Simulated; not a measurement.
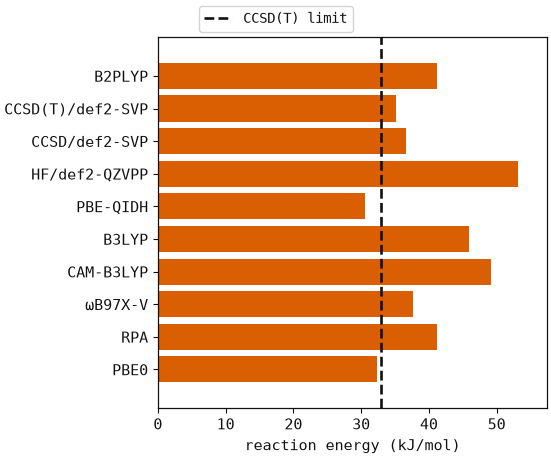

Electronic reaction energy of C₂H₇FSSi (C[Si](C)(F)S) + HCl (Cl) → C₂H₇ClSSi (C[Si](C)(S)Cl) + HF (F) (SMILES in brackets) at several levels (functionals in def2-TZVPP unless a basis is named), isolated molecules at PBE0-D4 triple-zeta geometries, minima by their frequencies, no zero-point or thermal terms. The line is frozen-core CCSD(T) at the basis limit (MP2 extrapolated from triple and quadruple zeta, plus CCSD(T) less MP2 in a smaller set). B2PLYP, PBE-QIDH and RPA hold a correlation term that converges slowly with the basis, so part of the distance to the limit is basis error. No dispersion term is added to B2PLYP, PBE-QIDH, B3LYP, CAM-B3LYP and PBE0. The distance of CCSD(T)/def2-SVP and CCSD/def2-SVP to the limit includes basis error. The limit lies 4.3 kJ/mol from CCSD(T)/def2-TZVPP, so the line itself is uncertain by a part of that.

**What do zero-point energy and temperature add?**

Zero-point change 5.0 kJ/mol; at 298.15 K and 1 bar the CCSD(T) limit plus thermal terms gives an enthalpy of reaction of 38.3 and a free energy of 40.8 kJ/mol (harmonic PBE0-D4 modes, ideal gas).

**Give the values.**

```
           level  kJ/mol  less CCSD(T) limit
          B2PLYP    41.2                 8.3
CCSD(T)/def2-SVP    35.1                 2.2
   CCSD/def2-SVP    36.6                 3.8
   HF/def2-QZVPP    53.2                20.4
        PBE-QIDH    30.5                −2.4
           B3LYP    46.0                13.1
       CAM-B3LYP    49.2                16.4
         ωB97X-V    37.7                 4.8
             RPA    41.2                 8.4
            PBE0    32.3                −0.5
   CCSD(T) limit    32.9                 0.0
```
